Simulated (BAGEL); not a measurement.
**AlCNCl2 (AlCl2(CN)) at HF/6-31G(d) (density fitting with qzvpp-jkfit, spherical functions)**

Aim: the vertical ionisation energy of AlCNCl2 (AlCl2(CN)) at HF/6-31G* (density fitting with qzvpp-jkfit, spherical functions), from 2 runs. 

The results are computed with BAGEL 1.2.2.

**1. The system as given**

AlCNCl2 has 5 atoms, charge 0, and is taken as a singlet. SMILES: `N#[C][Al]([Cl])[Cl]`. Geometry: a GFN2-xTB relaxation, a rough one for these elements and not checked as a minimum.

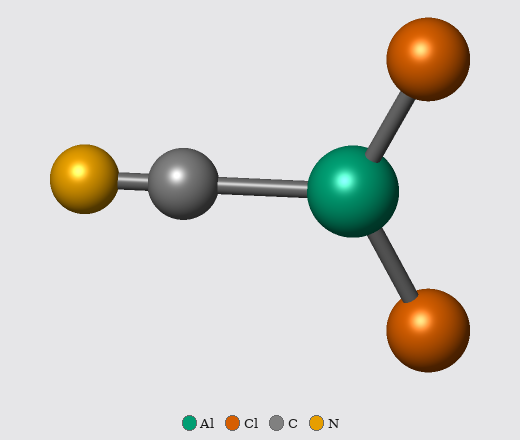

The structure, seen from a chosen angle (aluminium teal, chlorine orange, carbon grey, nitrogen amber).

**2. The energy at HF/6-31G(d) (density fitting with qzvpp-jkfit, spherical functions)**

Contents of job.json:

```json
{ "bagel": [

{
  "title": "molecule",
  "basis": "6-31gs.json",
  "df_basis": "qzvpp-jkfit",
  "angstrom": "true",
  "geometry": [
    { "atom": "Al", "xyz": [    0.333570,    0.579810,    0.007900 ] },
    { "atom": "Cl", "xyz": [    2.345090,    0.433060,    0.055720 ] },
    { "atom": "Cl", "xyz": [   -0.803880,    2.246160,   -0.020940 ] },
    { "atom": "C", "xyz": [   -0.650450,   -1.131930,   -0.014350 ] },
    { "atom": "N", "xyz": [   -1.224330,   -2.127090,   -0.028330 ] }
  ]
},
{ "title": "hf" },
{ "title": "print", "file": "orbitals.molden", "orbitals": "true" }

]}
```

The basis set 6-31G* is read from a file made from the Basis Set Exchange's data (not shown).

Launch:

```bash
$ BAGEL_NUM_THREADS=1 BAGEL job.json > job.out
```

Log:

```text
* using 1 threads per process

  ===============================================================
  ===============================================================

  *** Geometry ***

  { "atom" : "Al", "xyz" : [      0.630356,      1.095682,      0.014929 ] },
  { "atom" : "Cl", "xyz" : [      4.431578,      0.818365,      0.105296 ] },
  { "atom" : "Cl", "xyz" : [     -1.519113,      4.244627,     -0.039571 ] },
  { "atom" : "C", "xyz" : [     -1.229172,     -2.139038,     -0.027118 ] },
  { "atom" : "N", "xyz" : [     -2.313648,     -4.019618,     -0.053536 ] },

  Number of auxiliary basis functions:      536

  Since a DF basis is specified, we compute 2- and 3-index integrals:
    o Being stored without compression. Storage requirement is 0.029 GB

  Number of basis functions:       82
  Number of electrons      :       60

    * METHOD: MOLECULE                             0.26

  *** RHF ***

  === Nuclear Repulsion ===
   274.2693699397

      * DIIS with orbital gradients will be used.

  === RHF iteration (6-31gs.json) ===
      0      -1253.16362420          0.01763345           0.10
      1      -1253.23605656          0.01594811           0.09
      2      -1253.33867630          0.00157007           0.09
      3      -1253.34066623          0.00051832           0.09
      4      -1253.34088803          0.00009739           0.09
      5      -1253.34089955          0.00003916           0.10
      6      -1253.34090137          0.00001731           0.09
      7      -1253.34090183          0.00000854           0.09
      8      -1253.34090197          0.00000511           0.10
      9      -1253.34090202          0.00000217           0.09
     10      -1253.34090202          0.00000037           0.09
     11      -1253.34090202          0.00000011           0.09
     12      -1253.34090202          0.00000004           0.10
     13      -1253.34090202          0.00000002           0.10
     14      -1253.34090202          0.00000001           0.10
    * SCF iteration converged.

    * Permanent dipole moment:
           (   -0.568191,    -0.987019,    -0.013944) a.u.

    * METHOD: HF                                   1.61

    * METHOD: PRINT                                0.01

  ===============================================================
```

It took 2 s on 1 thread of Arm Neoverse V2, shared host; peak memory 0.13 GiB.

**3. The doublet cation, same level**

Contents of hf.json:

```json
{ "bagel": [

{
  "title": "molecule",
  "basis": "6-31gs.json",
  "df_basis": "qzvpp-jkfit",
  "angstrom": true,
  "geometry": [
    { "atom": "Al", "xyz": [       0.333570,       0.579810,       0.007900 ] },
    { "atom": "Cl", "xyz": [       2.345090,       0.433060,       0.055720 ] },
    { "atom": "Cl", "xyz": [      -0.803880,       2.246160,      -0.020940 ] },
    { "atom": "C", "xyz": [      -0.650450,      -1.131930,      -0.014350 ] },
    { "atom": "N", "xyz": [      -1.224330,      -2.127090,      -0.028330 ] }
  ]
},

{ "title": "uhf", "charge": 1, "nopen": 1 },

{ "title": "print", "file": "orbitals.molden", "orbitals": true }

]}
```

The basis set 6-31G* is read from a file made from the Basis Set Exchange's data (not shown).

Launch:

```bash
$ BAGEL_NUM_THREADS=1 BAGEL hf.json > hf.out
```

Log:

```text
* using 1 threads per process

  ===============================================================
  ===============================================================

  *** Geometry ***

  { "atom" : "Al", "xyz" : [      0.630356,      1.095682,      0.014929 ] },
  { "atom" : "Cl", "xyz" : [      4.431578,      0.818365,      0.105296 ] },
  { "atom" : "Cl", "xyz" : [     -1.519113,      4.244627,     -0.039571 ] },
  { "atom" : "C", "xyz" : [     -1.229172,     -2.139038,     -0.027118 ] },
  { "atom" : "N", "xyz" : [     -2.313648,     -4.019618,     -0.053536 ] },

  Number of auxiliary basis functions:      536

  Since a DF basis is specified, we compute 2- and 3-index integrals:
    o Being stored without compression. Storage requirement is 0.029 GB

  Number of basis functions:       82
  Number of electrons      :       60

    * METHOD: MOLECULE                             0.25

  *** Open-shell HF ***

  === Nuclear Repulsion ===
   274.2693699397

      * DIIS with orbital gradients will be used.

  === UHF iteration (6-31gs.json) ===
      0      -1252.69293761          0.03273286           0.16
      1      -1252.69517583          0.04135393           0.16
      2      -1252.61910562          0.04807214           0.16
      3      -1252.86853699          0.00419174           0.15
      4      -1252.87718264          0.00355670           0.16
      5      -1252.88550164          0.00350582           0.15
      6      -1252.88554358          0.00350487           0.16
      7      -1252.90763014          0.00285602           0.15
      8      -1252.90023219          0.00376546           0.16
      9      -1252.90862654          0.00150923           0.15
     10      -1252.91064634          0.00088526           0.15
     11      -1252.91204192          0.00025892           0.16
     12      -1252.91284471          0.00014923           0.16
     13      -1252.91350589          0.00007020           0.16
     14      -1252.91350549          0.00004357           0.16
     15      -1252.91355141          0.00004958           0.16
     16      -1252.91355151          0.00001115           0.16
     17      -1252.91355171          0.00000486           0.16
     18      -1252.91355177          0.00000295           0.16
     19      -1252.91355180          0.00000234           0.16
     20      -1252.91355184          0.00000144           0.15
     21      -1252.91355185          0.00000077           0.16
     22      -1252.91355185          0.00000049           0.16
     23      -1252.91355185          0.00000024           0.16
     24      -1252.91355185          0.00000013           0.16
     25      -1252.91355185          0.00000009           0.16
     26      -1252.91355185          0.00000008           0.16
     27      -1252.91355185          0.00000006           0.16
     28      -1252.91355185          0.00000004           0.16
     29      -1252.91355185          0.00000003           0.16
     30      -1252.91355185          0.00000002           0.16
     31      -1252.91355185          0.00000002           0.16
     32      -1252.91355185          0.00000002           0.16
     33      -1252.91355185          0.00000001           0.16
    * SCF iteration converged.

    * S^2 (UHF) is 1.0602

    * Permanent dipole moment:
           (    1.594370,     2.771844,     0.035587) a.u.

    * METHOD: UHF                                  5.50

    * METHOD: PRINT                                0.01

  ===============================================================
```

It took 6 s on 1 thread of Arm Neoverse V2, shared host; peak memory 0.13 GiB.

**4. Results**

At HF/6-31G* (density fitting with qzvpp-jkfit, spherical functions):

| quantity | value |
| --- | --- |
| singlet AlCNCl2: total energy | -1253.34090 Eh |
| singlet AlCNCl2: dipole moment | 2.89 D |
| singlet AlCNCl2: HOMO energy | -12.97 eV |
| singlet AlCNCl2: LUMO energy | 0.82 eV |
| singlet AlCNCl2: HOMO–LUMO gap | 13.80 eV |
| doublet cation: total energy | -1252.91355 Eh |
| doublet cation: ⟨S²⟩ | 1.060 |
| vertical ionisation energy (to the doublet cation) | 11.629 eV |

What this shows: The vertical ionisation energy comes to 11.63 eV (1122 kJ/mol). The negative HOMO energy of the first species, 12.97 eV, lies 1.34 eV above that difference. ⟨S²⟩ (doublet cation) is 1.06 where a pure doublet has 0.75: the reference is spin-contaminated.
